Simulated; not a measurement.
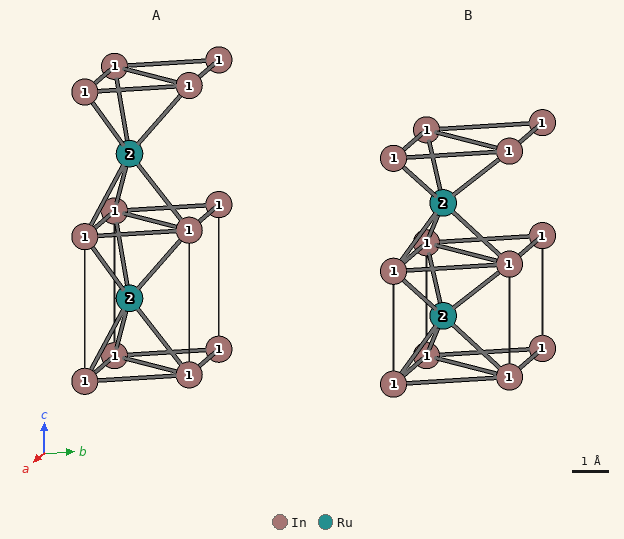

Two geometries of solid InRu (built on the tungsten carbide_187 type) (coarse preliminary run), drawn at one scale. One is the start of a relaxation, the other its converged end. A ball-and-stick model of the cell of the calculation, repeated 1 × 1 × 2 with one cell outlined, seen slightly off an axis.

Computed with DFT PBE, scalar-relativistic, plane waves, PAW. Settings: plane-wave cutoff 420 eV; k-point mesh 6 × 6 × 6; occupations gaussian; smearing width 0.1 eV; no spin polarisation; cell and atoms relaxed; force threshold 0.04 eV/Å; at most 70 steps.

Which of the two is the end point?

Answer. Structure A is the relaxed one. Case: tungsten carbide type (P-6m2, No. 187). After 9 accepted moves (11 points after the start) the energy has fallen by 403 meV per atom. All forces vanish by symmetry, so only the cell relaxes. Pressure: 24.08 GPa at the start and 0.10 GPa at the end. At 2 points the geometry stayed and the basis and grid were re-selected for the new cell (energy shift of 31.8 meV per atom at most each time). No atom moves by more than 0.005 Å relative to the cell. Cell: a = b 3.413 → 3.072 Å (−10.0 %), c 3.329 → 4.265 Å (+28.1 %). Volume +3.8 %. Among the contacts that change: In1–In1 3.413 → 3.072 Å, Ru2–Ru2 3.413 → 3.072 Å, In1–Ru2 2.580 → 2.774 Å. The space group stays P-6m2 (No. 187). Cost: 24 s on 1 thread of Intel(R) Xeon(R) Platinum 8488C (Sapphire Rapids) (shared host), peak memory 0.36 GiB.
